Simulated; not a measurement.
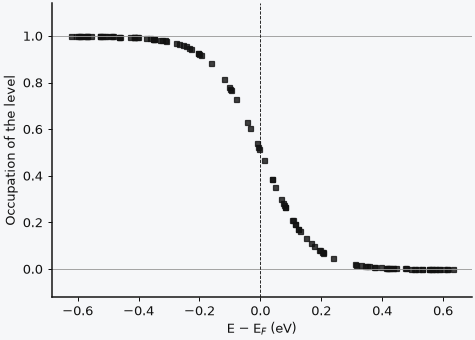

Occupations of the one-electron levels of the k mesh against their energy, from a run on Te, space group P6_3/mmc, 2 atoms in the cell, with the program.

> Which smearing scheme was used (Fermi-Dirac, Gaussian, Methfessel-Paxton or cold), and about what width?

Fermi-Dirac smearing with a width of 0.08 eV. The occupations stay between 0 and 1 and have long exponential tails; the slope at the Fermi level is 1/(4 × width).

Timing: the run behind this (2 atoms in its input) took 40 s of wall time on one thread of Arm Neoverse V2, with a peak memory of 0.54 GiB. The host was shared with other jobs. The program was a development build.
